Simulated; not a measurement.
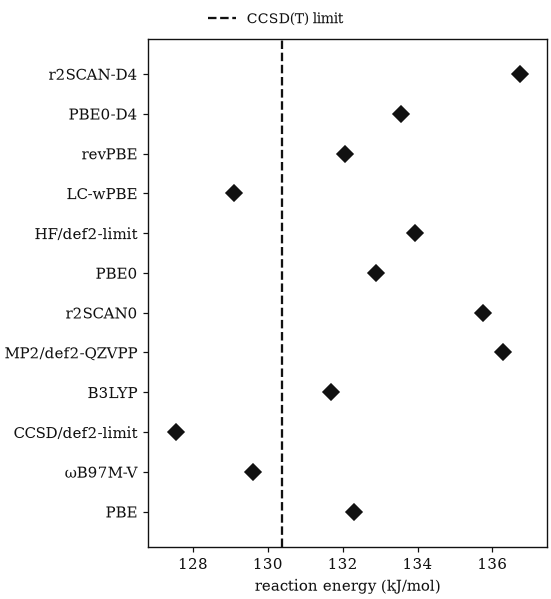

Electronic reaction energy of HfHSClF₂ ([F][Hf]([F])([SH])[Cl]) + CH₄ (C) → CH₃ClF₂Hf ([CH3][Hf]([F])([F])[Cl]) + H₂S (S) (SMILES in brackets) at several levels (functionals in def2-TZVPP unless a basis is named), isolated molecules at PBE0-D4 triple-zeta geometries, minima by their frequencies, no zero-point or thermal terms. The line is frozen-core CCSD(T) at the basis limit (MP2 extrapolated from triple and quadruple zeta, plus CCSD(T) less MP2 in a smaller set). No dispersion term is added to revPBE, LC-wPBE, PBE0, r2SCAN0, B3LYP and PBE. The distance of MP2/def2-QZVPP to the limit includes basis error. Core potentials past Kr.

What do zero-point energy and temperature add?

Zero-point change −10.1 kJ/mol; at 298.15 K and 1 bar the CCSD(T) limit plus thermal terms gives an enthalpy of reaction of 120.5 and a free energy of 116.0 kJ/mol (harmonic PBE0-D4 modes, ideal gas).

Give the values.

```csv
level,kJ/mol,less CCSD(T) limit
r2SCAN-D4,136.7,6.4
PBE0-D4,133.6,3.2
revPBE,132.1,1.7
LC-wPBE,129.1,−1.3
HF/def2-limit,133.9,3.5
PBE0,132.9,2.5
r2SCAN0,135.7,5.4
MP2/def2-QZVPP,136.3,5.9
B3LYP,131.7,1.3
CCSD/def2-limit,127.5,−2.8
ωB97M-V,129.6,−0.8
PBE,132.3,1.9
CCSD(T) limit,130.4,0.0
```

Note: outer-core shells are correlated without core-valence functions, which makes the correlated values less sure; spin-orbit coupling is left out, and with Hf it can shift these values.
